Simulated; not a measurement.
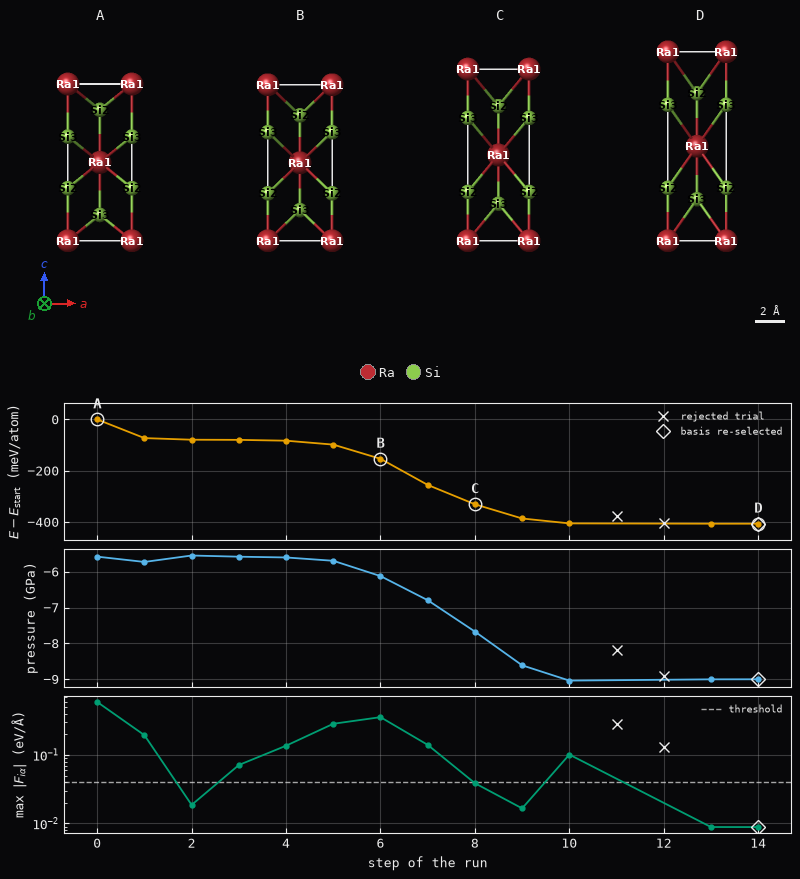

Frames of a relaxation of solid RaSi2 (built on the MoSi2 type) (coarse preliminary run), marked on the history of the run. A ball-and-stick model of the conventional cell (2 times the calculation's cell), seen along the b axis. Lengths and directions refer to the drawn axes.

Level of theory: DFT PBEsol, scalar-relativistic, plane waves, PAW. (plane-wave cutoff 600 eV; k-point mesh 6 × 6 × 6; occupations gaussian; smearing width 0.05 eV; no spin polarisation; cell relaxed at fixed volume; force threshold 0.04 eV/Å; at most 40 steps)

Describe the path.

Answer. The energy falls by 406 meV per atom in 11 accepted moves (14 points after the start). Largest force component: 0.6 eV/Å at the start, 0.0089 eV/Å at the end. Pressure: −5.58 GPa at the start and −9.00 GPa at the end. The line search rejected the trial steps at points 11, 12 of the run, counted from 0. At 1 point the geometry stayed and the basis and grid were re-selected for the new cell (energy shift of less than 0.05 meV per atom at most each time). The largest moves relative to the cell, 0.72 Å, are those of Si2 and Si3. Si2 goes along −c. Ra stays in place. The drawn cell changes at constant volume: a = b 4.433 → 4.038 Å (−8.9 %), c 10.850 → 13.077 Å (+20.5 %). Among the contacts that change: Si2–Si3 3.640 → 2.963 Å, Ra1–Si2 3.608 → 4.051 Å, Ra1–Si2 (another image) 3.638 → 3.664 Å. Bond angles that change, for instance: Ra1–Si2–Ra1 120.6° → 89.6°, Ra1–Si2–Ra1 75.8° → 59.8°, Ra1–Si2–Ra1 119.7° → 135.2°. The space group stays I4/mmm (No. 139). Cost: 64 s on 4 threads of Arm Neoverse N1, on a shared host, peak memory 0.78 GiB. Energy changes below include the shifts from bases selected anew. From step 0 to 6: Si atoms move most (0.34 Å), energy −153 meV per atom. From step 6 to 8: Si atoms move most (0.23 Å), energy −177 meV per atom. From step 8 to 14: Si atoms move most (0.06 Å), energy −75.7 meV per atom.

```
step  E − E(0), meV/atom  largest force component, eV/Å  pressure, GPa                      note
   0                0.00                         0.5951          -5.58                          
   1              -72.67                         0.1949          -5.73                          
   2              -79.00                         0.0187          -5.55                          
   3              -79.56                         0.0715          -5.58                          
   4              -82.78                         0.1367          -5.60                          
   5              -98.05                         0.2859          -5.70                          
   6             -153.39                         0.3573          -6.12                          
   7             -255.22                         0.1407          -6.80                          
   8             -330.69                         0.0388          -7.67                          
   9             -386.04                         0.0166          -8.61                          
  10             -405.18                         0.1015          -9.04                          
  11             -378.27                         0.2825          -8.18                  rejected
  12             -405.09                         0.1318          -8.92                  rejected
  13             -406.34                         0.0089          -9.00                          
  14             -406.38                         0.0089          -9.00  same geometry, new basis
```
